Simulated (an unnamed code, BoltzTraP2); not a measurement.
## Strain and the band edges of Ca2TeS (invented, started as alpha-NaFeO2)

Aim: how do the band edges of Ca2TeS (invented, started as alpha-NaFeO2) move and split under small strains? The cell was relaxed beforehand at this level; its volume lies 4.3 % under that of the starting entry.

Program: the unnamed code. Level of theory: DFT PBEsol, scalar-relativistic, plane waves, PAW. Results are calculated unless marked as measured.

### Step 1. Starting point

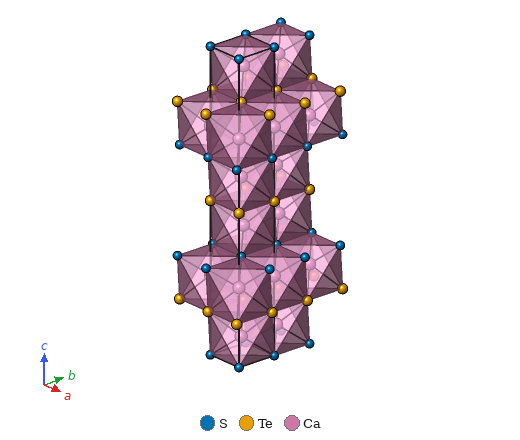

Start, viewed from a free direction; sulfur blue, tellurium orange, calcium pink. 1×2×1 cells are drawn. This picture shows the conventional cell, with its axes. Bonds to atoms that aren't drawn are left out. Some periodic images of atoms are drawn too.

### Step 2. Tighter thresholds

The runs that follow take small differences, which need a base closer to rest than an ordinary relaxation gives.

The input, input.yaml:

```yaml
crystal:
  lattice:
    - [2.099794409, 1.2123168673, 6.9344910641]
    - [-2.099794409, 1.2123168673, 6.9344910641]
    - [0.0, -2.4246337345, 6.9344910641]
  atoms:
    - { symbol: S, position: [1.0, 0.0, 0.0] }
    - { symbol: Te, position: [0.5, 0.5, 0.5] }
    - { symbol: Ca, position: [0.2585886154, 0.2585886154, 0.2585886154] }
    - { symbol: Ca, position: [0.7414113846, 0.7414113846, 0.7414113846] }
kpoints:
  mp_grid: { grid: [9, 9, 9] }
hamiltonian:
  xc: pbesol
scf:
  occupations: { method: fixed }
output:
  forces: true
  stress: true
  eigenvalues: true
relax:
  adjacent_minimum: "off"
  f_tol: 0.001
  max_steps: 60
  cell: { stress_tol: 0.01 }
```

On the command line:

```
dft run input.yaml --threads 2 --pin off --max-ram 5120MiB --backend cpu --events-out ev --progress --plain --runs-dir out
```

Numbers of over 12 decimals in the logs are rounded to 6 here.

Output:

```text
[...]
cell:  # Å, volume = 105.9153 Å³
    - [2.099794, 1.212317, 6.934491]
    - [-2.099794, 1.212317, 6.934491]
    - [0.0, -2.424634, 6.934491]
  atoms:
    - { symbol: S, position: [1.0, 0.0, 0.0] }
    - { symbol: Te, position: [0.500000, 0.500000, 0.500000] }
    - { symbol: Ca, position: [0.258589, 0.258589, 0.258589] }
    - { symbol: Ca, position: [0.741411, 0.741411, 0.741411] }
[key lines of the parts left out:]
SCF converged after 6 iterations
Free energy (F): -11381.435218 eV
Fermi energy:    7.553407 eV
P = ⅓ Tr σ = -0.0004 GPa (-0.004 kbar)
```

Elapsed: 15 s, on 2 threads of Arm Neoverse V1, shared host; peak memory 0.49 GiB; 29 s of CPU time.

Little changed from the start: no atom moved by 0.005 Å and no cell edge by 0.1 %.

This step gave:

* free energy: -11381.4352 eV
* pressure: -4.10e-4 GPa
* energy per atom: -2845.3588 eV
* volume per atom: 26.48 Å³
* VBM k: 0, 0, 0
* CBM k: 0.1111, -0.4444, -0.4444
* gap on the ground-state mesh: 1.200 eV
* direct gap on the ground-state mesh: 2.124 eV

### Step 3. Curvature at the band edges

The curvature is taken from levels at small steps around each extremum, in 13 directions and at two step lengths.

input.yaml, the sections that differ from step 2:

```yaml
scf:
  occupations: { method: gaussian, width: 0.01 }
  n_extra_bands: 10
output:
  eigenvalues: true
  eigenstates:
    kpoints:
      - [0.0, -0.5, -0.5]
      - [0.002673541, -0.502673541, -0.5]
      - [0.00154357, -0.49845643, -0.50308714]
      - [0.008829268, -0.491170732, -0.491170732]
      - [0.002981948, -0.500799011, -0.502182937]
      - [0.000799011, -0.502981948, -0.497817063]
      - [0.008133715, -0.495647244, -0.493756765]
      - [-0.004352756, -0.508133715, -0.506243235]
      [... 98 more points cut here ...]
checkpoint:
  read: start.run
  write: ck
  compress: false
  write_wavefunctions: false
  write_every: 100000
# crystal, kpoints, hamiltonian: as in step 2
# relax: removed
```

Output:

```text
Warning: checkpoint.read: basis.xc_grid differs: saved 2, current 1 (points along each axis for each point of the dense box; where the key is left out runs that use forces, runs that use the stress, dielectric runs by a finite field, finite-displacement phonons, runs of phonons.displacement_patterns under a GGA or a meta-GGA, phonons by method: dfpt, dielectric runs by the response, runs on support functions, runs on [...]
[...]
--- Band table (eV; the first three rows and the last of 85) ---
  k-point 0: bands = [... 17 lower, 5.3448, 6.9008, 7.5534, 7.5534, 10.1120, 10.4263, 10.4263, 10.5167, ... 6 higher]
  k-point 1: bands = [... 17 lower, 5.3334, 6.6984, 6.9429, 7.3835, 10.3083, 10.3828, 10.7096, 10.7723, ... 6 higher]
  k-point 2: bands = [... 17 lower, 5.3003, 5.8303, 6.3868, 7.0503, 10.0487, 10.8478, 11.1764, 11.2528, ... 6 higher]
  k-point 84: bands = [... 17 lower, 5.4172, 5.6744, 6.8269, 7.1423, 10.1809, 10.6056, 10.9387, 11.3306, ... 6 higher]
[key lines of the parts left out:]
SCF converged after 3 iterations
Free energy (F): -11381.435243 eV
Fermi energy:    8.153453 eV
```

Wall time 11 s (2 threads); peak memory 0.49 GiB; 21 s of CPU time.

This step gave:

```yaml
gap: 1.163 eV
least_direct_gap_at_the_extrema: 2.105 eV
```

Principal masses from central differences at 0.008 and 0.03 1/Å; none where several bands meet, where no mass tensor could be fitted or where the gap at the point is too small for a parabola. Band extrema:

```
      band  point  k1    k2    k3  valleys in the zone  degeneracy  E - E_VBM (eV)  direct gap there (eV)  m1 (m_e)  m2 (m_e)  m3 (m_e)  DOS mass of one valley (m_e)  conductivity mass (m_e)  non-parabolicity (1/eV)
conduction      F   0  -0.5  -0.5                    3           1           1.163                  2.105     0.253     0.283      1.42                         0.467                    0.366                        -
   valence      Γ   0     0     0                    1           2               0                  2.559         -         -         -                             -                        -                        -
```

The refined gap is 1.163 eV, 37 meV under the value on the ground-state mesh, which misses an extremum. Spin–orbit coupling is left out, and with these heavy atoms it can move the edges and change the masses.

### Step 4. Strained cell: uniform, +0.5 %

Uniform scaling of the cell gives the volume potentials and the stiffness against it.

The cell differs from the one that the last finished run ended in (a 7.346 → 7.383 Å, b 7.346 → 7.383 Å, c 7.346 → 7.383 Å).

The input, input.yaml:

```yaml
crystal:
  lattice:
    - [2.110293381, 1.2183784516, 6.9691635194]
    - [-2.110293381, 1.2183784516, 6.9691635194]
    - [0.0, -2.4367569032, 6.9691635194]
  atoms:
    - { symbol: S, position: [1.0, 0.0, 0.0] }
    - { symbol: Te, position: [0.5, 0.5, 0.5] }
    - { symbol: Ca, position: [0.2585886154, 0.2585886154, 0.2585886154] }
    - { symbol: Ca, position: [0.7414113846, 0.7414113846, 0.7414113846] }
kpoints:
  mp_grid: { grid: [6, 6, 6] }
hamiltonian:
  xc: pbesol
scf:
  occupations: { method: gaussian, width: 0.01 }
  n_extra_bands: 8
output:
  forces: true
  stress: true
  eigenvalues: true
  eigenstates:
    kpoints: [[0.0, 0.5, 0.5], [0.5, 0.0, 0.5], [0.5, 0.5, 0.0], [0.0, 0.0, 0.0]]
  write_potential: true
  volumetric_format: npy
relax:
  adjacent_minimum: "off"
  f_tol: 0.002
  max_steps: 30
```

Output:

```text
[...]
--- Relaxed structure (3 steps of the walk, 2 accepted, 0 SCFs on fresh bases) ---
  F+E_penalty+E_count = -11381.42949830 eV   max|allowed force component| = 2.576e-5 eV/Å
  atoms:
    - { symbol: S, position: [1.000000, -1.1102230246251565e-16, -5.551115123125783e-17] }
    - { symbol: Te, position: [0.500000, 0.500000, 0.500000] }
    - { symbol: Ca, position: [0.258511, 0.258511, 0.258511] }
    - { symbol: Ca, position: [0.741489, 0.741489, 0.741489] }
[key lines of the parts left out:]
SCF converged after 4 iterations
Free energy (F): -11381.429498 eV
Fermi energy:    7.978528 eV
P = ⅓ Tr σ = -0.7027 GPa (-7.027 kbar)
```

Run time: 9.6 s. Hardware: 2 threads; peak memory 0.42 GiB; 19 s of CPU time.

Hardly anything moved in the relaxation; the energy changed by under 0.2 meV an atom.

From the run's Fermi level; bands 1 to 21 are filled. Levels at the listed points:

```
 k1   k2   k3  band 19 (eV)  band 20 (eV)  band 21 (eV)  band 22 (eV)  band 23 (eV)  band 24 (eV)
  0  0.5  0.5        -2.519        -2.041        -1.527        0.6058         2.933         3.566
0.5    0  0.5        -2.519        -2.041        -1.527        0.6058         2.933         3.566
0.5  0.5    0        -2.519        -2.041        -1.527        0.6058         2.933         3.566
  0    0    0        -1.248       -0.6058       -0.6058         1.906         2.287         2.287
```

The pressure is -0.70 GPa.

### Step 5. Strained cell: uniform, -0.5 %

The same strain reversed: the difference of the two runs gives the linear term.

The cell differs from the one that the last finished run ended in (a 7.383 → 7.309 Å, b 7.383 → 7.309 Å, c 7.383 → 7.309 Å).

Edit input.yaml of step 4 so:

```diff
@@ -2,5 +2,5 @@
   lattice:
-    - [2.110293381, 1.2183784516, 6.9691635194]
-    - [-2.110293381, 1.2183784516, 6.9691635194]
-    - [0.0, -2.4367569032, 6.9691635194]
+    - [2.0892954369, 1.206255283, 6.8998186088]
+    - [-2.0892954369, 1.206255283, 6.8998186088]
+    - [0.0, -2.4125105659, 6.8998186088]
   atoms:
```

Output:

```text
[...]
Crystal: 4 atoms, lattice volume = 104.335 Å³
Basis set: ecut = 420 eV, 2015 PW (Γ), FFT grids on a1−a2, a2, −a2+a3, exchange–correlation on 60×100×60 points (8 copies of the dense FFT grid, shifted against one another)
Bands: 29, of which v1, the nominal top of the filled ones, is band 21 counted from 1 (20 counted from 0)
Symmetry: 12 space group operations
[...]
--- Relaxed structure (3 steps of the walk, 2 accepted, 0 SCFs on fresh bases) ---
  F+E_penalty+E_count = -11381.42910847 eV   max|allowed force component| = 2.712e-5 eV/Å
  atoms:
    - { symbol: S, position: [1.0, -5.551115123125783e-17, 5.551115123125783e-17] }
    - { symbol: Te, position: [0.500000, 0.500000, 0.5] }
    - { symbol: Ca, position: [0.258639, 0.258639, 0.258639] }
    - { symbol: Ca, position: [0.741361, 0.741361, 0.741361] }
[key lines of the parts left out:]
SCF converged after 4 iterations
Free energy (F): -11381.429108 eV
Fermi energy:    8.295467 eV
P = ⅓ Tr σ = 0.7801 GPa (7.801 kbar)
```

The job ended after 8.4 s (2 threads; peak memory 0.41 GiB; 16 s of CPU time).

No atom moved by 0.005 Å in the relaxation.

From the run's Fermi level; bands 1 to 21 are filled. Levels at the listed points:

```
 k1   k2   k3  band 19 (eV)  band 20 (eV)  band 21 (eV)  band 22 (eV)  band 23 (eV)  band 24 (eV)
  0  0.5  0.5        -2.554        -2.042        -1.518        0.5564         3.013         3.689
0.5    0  0.5        -2.554        -2.042        -1.518        0.5564         3.013         3.689
0.5  0.5    0        -2.554        -2.042        -1.518        0.5564         3.013         3.689
  0    0    0        -1.219       -0.5564       -0.5564         2.046         2.294         2.294
```

The pressure is 0.78 GPa.

### Step 6. Strained cell: along x, +0.5 %

A stretch along x gives the potentials and stresses for that axis.

The cell differs from the one that the last finished run ended in (a 7.309 → 7.349 Å, b 7.309 → 7.349 Å, c 7.309 → 7.346 Å).

Edit input.yaml of step 5 so:

```diff
@@ -2,5 +2,5 @@
   lattice:
-    - [2.0892954369, 1.206255283, 6.8998186088]
-    - [-2.0892954369, 1.206255283, 6.8998186088]
-    - [0.0, -2.4125105659, 6.8998186088]
+    - [2.110293381, 1.2123168673, 6.9344910641]
+    - [-2.110293381, 1.2123168673, 6.9344910641]
+    - [0.0, -2.4246337345, 6.9344910641]
   atoms:
```

Output:

```text
[...]
Crystal: 4 atoms, lattice volume = 106.445 Å³
Basis set: ecut = 420 eV, 2081 PW (Γ), FFT grids on a1−a2, a2, −a2+a3, exchange–correlation on 60×100×60 points (8 copies of the dense FFT grid, shifted against one another)
Bands: 29, of which v1, the nominal top of the filled ones, is band 21 counted from 1 (20 counted from 0)
Symmetry: 4 space group operations
[...]
--- Relaxed structure (3 steps of the walk, 3 accepted, 0 SCFs on fresh bases) ---
  F+E_penalty+E_count = -11381.43232943 eV   max|allowed force component| = 6.923e-4 eV/Å
  atoms:
    - { symbol: S, position: [1.0, 5.551115123125783e-17, 0.0] }
    - { symbol: Te, position: [0.500000, 0.500000, 0.5] }
    - { symbol: Ca, position: [0.258306, 0.258306, 0.259058] }
    - { symbol: Ca, position: [0.741694, 0.741694, 0.740942] }
[key lines of the parts left out:]
SCF converged after 4 iterations
Free energy (F): -11381.432329 eV
Fermi energy:    8.084423 eV
P = ⅓ Tr σ = -0.2288 GPa (-2.288 kbar)
```

Run time: 17 s. Hardware: 2 threads; peak memory 0.48 GiB.

Hardly anything moved in the relaxation; the energy changed by under 0.2 meV an atom.

From the run's Fermi level; bands 1 to 21 are filled. Levels at the listed points:

```
 k1   k2   k3  band 19 (eV)  band 20 (eV)  band 21 (eV)  band 22 (eV)  band 23 (eV)  band 24 (eV)
  0  0.5  0.5        -2.522        -2.038        -1.522        0.5889         2.967          3.61
0.5    0  0.5        -2.522        -2.038        -1.522        0.5889         2.967          3.61
0.5  0.5    0        -2.526        -2.034        -1.559        0.5871         2.954         3.598
  0    0    0         -1.23       -0.6134       -0.5871         1.955         2.265           2.3
```

### Step 7. Strained cell: along x, -0.5 %

The same strain reversed: the difference of the two runs gives the linear term.

The cell differs from the one that the last finished run ended in (γ 33.4 → 33.1°; other edges change by under 0.2 %).

Edit input.yaml of step 6 so:

```diff
@@ -2,4 +2,4 @@
   lattice:
-    - [2.110293381, 1.2123168673, 6.9344910641]
-    - [-2.110293381, 1.2123168673, 6.9344910641]
+    - [2.0892954369, 1.2123168673, 6.9344910641]
+    - [-2.0892954369, 1.2123168673, 6.9344910641]
     - [0.0, -2.4246337345, 6.9344910641]
```

Output:

```text
[...]
Crystal: 4 atoms, lattice volume = 105.386 Å³
Basis set: ecut = 420 eV, 2025 PW (Γ), FFT grids on a1−a2, a2, −a2+a3, exchange–correlation on 60×100×60 points (8 copies of the dense FFT grid, shifted against one another)
Bands: 29, of which v1, the nominal top of the filled ones, is band 21 counted from 1 (20 counted from 0)
Symmetry: 4 space group operations
[...]
--- Relaxed structure (2 steps of the walk, 2 accepted, 0 SCFs on fresh bases) ---
  F+E_penalty+E_count = -11381.43215049 eV   max|allowed force component| = 3.333e-4 eV/Å
  atoms:
    - { symbol: S, position: [1.0, 0.0, 0.0] }
    - { symbol: Te, position: [0.500000, 0.500000, 0.5] }
    - { symbol: Ca, position: [0.258845, 0.258845, 0.258083] }
    - { symbol: Ca, position: [0.741155, 0.741155, 0.741917] }
[key lines of the parts left out:]
SCF converged after 4 iterations
Free energy (F): -11381.432150 eV
Fermi energy:    8.199759 eV
P = ⅓ Tr σ = 0.2645 GPa (2.645 kbar)
```

Elapsed: 12 s, on 2 threads; peak memory 0.48 GiB; 23 s of CPU time.

Hardly anything moved in the relaxation; the energy changed by under 0.2 meV an atom.

From the run's Fermi level; bands 1 to 21 are filled. Levels at the listed points:

```
 k1   k2   k3  band 19 (eV)  band 20 (eV)  band 21 (eV)  band 22 (eV)  band 23 (eV)  band 24 (eV)
  0  0.5  0.5        -2.564        -2.057        -1.537        0.5616         2.966         3.636
0.5    0  0.5        -2.564        -2.057        -1.537        0.5616         2.966         3.636
0.5  0.5    0        -2.559        -2.062        -1.499        0.5632         2.978         3.651
  0    0    0         -1.25       -0.5888       -0.5615         1.983          2.27         2.305
```

### Step 8. Strained cell: along z, +0.5 %

A stretch along z gives the potentials and stresses for that axis.

The cell differs from the one that the last finished run ended in (a 7.343 → 7.379 Å, b 7.343 → 7.379 Å, c 7.346 → 7.379 Å).

Edit input.yaml of step 7 so:

```diff
@@ -2,5 +2,5 @@
   lattice:
-    - [2.0892954369, 1.2123168673, 6.9344910641]
-    - [-2.0892954369, 1.2123168673, 6.9344910641]
-    - [0.0, -2.4246337345, 6.9344910641]
+    - [2.099794409, 1.2123168673, 6.9691635194]
+    - [-2.099794409, 1.2123168673, 6.9691635194]
+    - [0.0, -2.4246337345, 6.9691635194]
   atoms:
```

Output:

```text
[...]
Crystal: 4 atoms, lattice volume = 106.445 Å³
Basis set: ecut = 420 eV, 2069 PW (Γ), FFT grids on a1−a2, a2, −a2+a3, exchange–correlation on 60×100×60 points (8 copies of the dense FFT grid, shifted against one another)
Bands: 29, of which v1, the nominal top of the filled ones, is band 21 counted from 1 (20 counted from 0)
Symmetry: 12 space group operations
[...]
--- Relaxed structure (3 steps of the walk, 2 accepted, 0 SCFs on fresh bases) ---
  F+E_penalty+E_count = -11381.43226396 eV   max|allowed force component| = 2.232e-6 eV/Å
  atoms:
    - { symbol: S, position: [1.0, 0.0, 0.0] }
    - { symbol: Te, position: [0.5, 0.5, 0.5] }
    - { symbol: Ca, position: [0.258541, 0.258541, 0.258541] }
    - { symbol: Ca, position: [0.741459, 0.741459, 0.741459] }
[key lines of the parts left out:]
SCF converged after 4 iterations
Free energy (F): -11381.432264 eV
Fermi energy:    8.091999 eV
P = ⅓ Tr σ = -0.2307 GPa (-2.307 kbar)
```

The job ended after 8.2 s (2 threads; peak memory 0.42 GiB).

From the run's Fermi level; bands 1 to 21 are filled. Levels at the listed points:

```
 k1   k2   k3  band 19 (eV)  band 20 (eV)  band 21 (eV)  band 22 (eV)  band 23 (eV)  band 24 (eV)
  0  0.5  0.5        -2.558        -2.062        -1.518        0.5807         2.941         3.601
0.5    0  0.5        -2.558        -2.062        -1.518        0.5807         2.941         3.601
0.5  0.5    0        -2.558        -2.062        -1.518        0.5807         2.941         3.601
  0    0    0        -1.267       -0.5807       -0.5807         1.935         2.293         2.293
```

(Part 1 of 2 ends here.)

[Launcher and loader lines and one remark on files are left out of these logs.]

[Logs are printed without paths, hosts, clocks, repeated set-up lines and the standing remarks that a program may print on its own settings, such as how far it seeks lower states.]

[Hosts, paths, dates, database ids (printed as entryN), source tags and the programs' standing remarks are cut or masked in the printed files.]
